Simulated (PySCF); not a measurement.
## C5H10Se: NMR shielding calculation

C5H10Se, computed with GIAO PBE0/pcSseg-1 NMR shielding, non-relativistic, gas phase (PySCF 2.14.0).

The geometry comes from this level: GFN2-xTB, MD frame at 800 fs, 600 K. It belongs to a series of runs on one base structure; here: MD frame at 800 fs, 600 K. Figures and captions count atoms from 1; the log counts them from 0 in places.

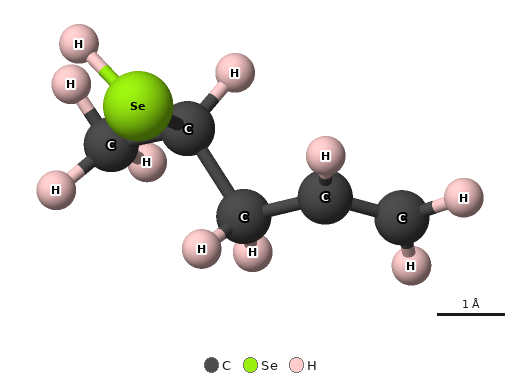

The structure (ball-and-stick view, seen at a tilt). Bond lengths as drawn: C–C 1.27 to 1.60 Å, C–H 1.03 to 1.17 Å, C–Se 2.05 Å and H–Se 1.39 Å.

Input file
```
{"job": {"kind": "nmr", "xc": "PBE0", "basis": "pcSseg-1", "pop": false}, "charge": 0, "multiplicity": 1}
C      2.437900    -0.470400     0.692800
C      1.313600    -0.007200     1.062400
C      0.299000    -0.834700     1.760800
C     -1.096600    -0.782700     0.988300
C     -2.088400    -1.803400     1.562300
Se    -1.732800     1.121000     1.418200
H      3.172900     0.195000     0.097600
H      2.835800    -1.360700     1.098900
H      1.103300     0.930800     0.682800
H      0.035400    -0.289400     2.616300
H      0.580400    -1.896600     1.972700
H     -0.899500    -0.953100    -0.151300
H     -1.580100    -2.827500     1.341600
H     -3.048200    -1.605900     1.075900
H     -2.466800    -1.704900     2.605300
H     -3.009500     0.844800     0.950600
```

The first line tells a small driver script what to run in PySCF; the rest is the geometry in Å.

Machine: 1 CPU thread, shared host.

Run as:
```bash
OMP_NUM_THREADS=1 python <driver script> task.json out
```

What the program printed
```
coarse grid: 57952 points
cycle   1  E = -2597.1711052909  dE = -5.202e-01  |g| = 7.430e-01  |ddm| = 3.533e+00
cycle   2  E = -2597.1764603060  dE = -5.355e-03  |g| = 5.075e-01  |ddm| = 6.889e-01
cycle   3  E = -2597.2179668722  dE = -4.151e-02  |g| = 1.092e-01  |ddm| = 4.418e-01
cycle   4  E = -2597.2208511510  dE = -2.884e-03  |g| = 2.438e-02  |ddm| = 1.130e-01
cycle   5  E = -2597.2209611151  dE = -1.100e-04  |g| = 7.884e-03  |ddm| = 2.238e-02
cycle   6  E = -2597.2209765341  dE = -1.542e-05  |g| = 1.516e-03  |ddm| = 7.662e-03
cycle   7  E = -2597.2209770818  dE = -5.477e-07  |g| = 5.468e-04  |ddm| = 2.080e-03
final grid: 122840 points
cycle   8  E = -2597.2209753800  dE = -1.449e-08  |g| = 6.877e-04  |ddm| = 1.998e-03
cycle   9  E = -2597.2209752694  dE =  1.106e-07  |g| = 9.573e-04  |ddm| = 1.394e-03
cycle  10  E = -2597.2209754930  dE = -2.236e-07  |g| = 1.212e-04  |ddm| = 8.258e-04
cycle  11  E = -2597.2209754968  dE = -3.722e-09  |g| = 8.675e-06  |ddm| = 1.025e-04
cycle  12  E = -2597.2209754968  dE = -9.550e-12  |g| = 4.418e-06  |ddm| = 1.403e-05
```

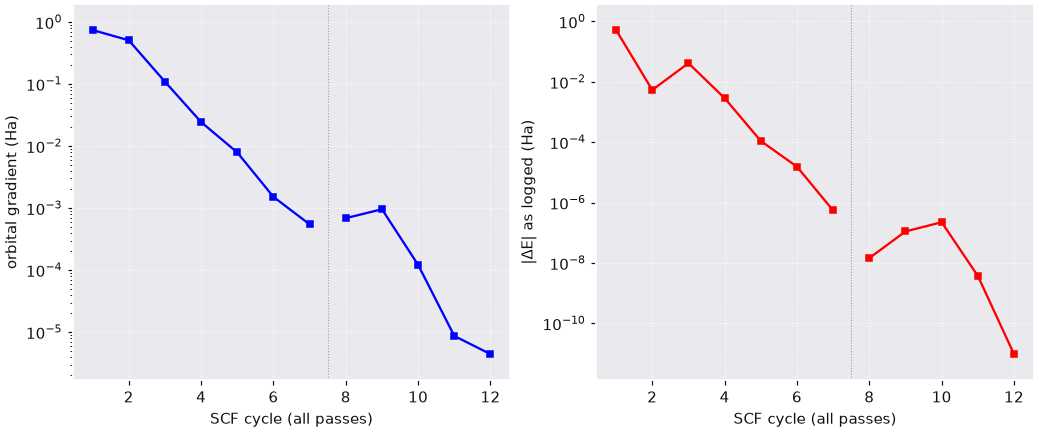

Convergence of the self-consistent field: orbital gradient and size of the energy change against the SCF cycle. The dotted line marks the change from a coarse to the final integration grid. The first 7 cycles use a coarse grid, the final grid takes over at cycle 8, and the field converges after 12 cycles in all.

```
converged SCF energy = -2597.2209754968

GIAO shielding tensors (ppm)
atom      isotropic    diamagn.    paramagn.     s11        s22        s33       span
  0 C       65.378     251.210    -185.832    -43.508     90.434    149.209    192.716
  1 C       47.206     257.843    -210.637    -81.458     62.489    160.588    242.046
  2 C      134.284     250.037    -115.753    112.445    133.752    156.655     44.210
  3 C      118.819     245.033    -126.214    101.443    122.384    132.630     31.187
  4 C      148.788     246.319     -97.532    124.395    131.864    190.105     65.710
  5 Se    1653.041    2999.965   -1346.925    970.100   1565.004   2424.018   1453.918
  6 H       25.462      27.936      -2.475     22.896     23.386     30.103      7.207
  7 H       26.875      30.877      -4.001     23.431     25.763     31.432      8.001
  8 H       26.119      35.148      -9.030     21.485     23.196     33.675     12.190
  9 H       29.669      32.853      -3.184     25.668     30.039     33.300      7.632
 10 H       28.875      31.448      -2.573     24.608     28.170     33.848      9.240
 11 H       27.031      30.288      -3.257     24.372     25.167     31.555      7.183
 12 H       28.120      26.532       1.588     22.728     25.507     36.125     13.397
 13 H       29.527      29.500       0.026     25.056     28.380     35.145     10.089
 14 H       28.823      28.570       0.252     26.038     27.247     33.183      7.145
 15 H       30.413      33.560      -3.146     21.312     26.905     43.023     21.711
```

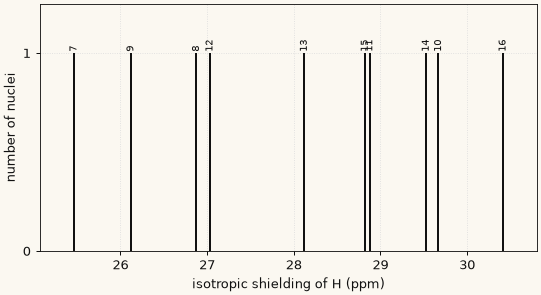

Isotropic shieldings of the hydrogen nuclei in this fixed geometry, labelled by atom number; shielding grows to the right, so chemical shift grows to the left. The least shielded is H7 (25.5 ppm), the most shielded H16 (30.4 ppm).

Key numbers

- outcome: converged
- total energy: −2597.220975 hartree
- HOMO: −6.55 eV
- LUMO: −0.13 eV
- dipole moment: 1.50 D
- isotropic shielding, C: 47.2 to 148.8 ppm
- isotropic shielding, Se: 1653.0 ppm
- isotropic shielding, H: 25.5 to 30.4 ppm
- wall time: 47 s
- peak memory: 0.89 GiB

Remarks

Spin–orbit coupling is left out, which matters for the heavy atoms.

Hardware used: one thread of Intel Xeon at 2.5 GHz. The machine was shared with other jobs.
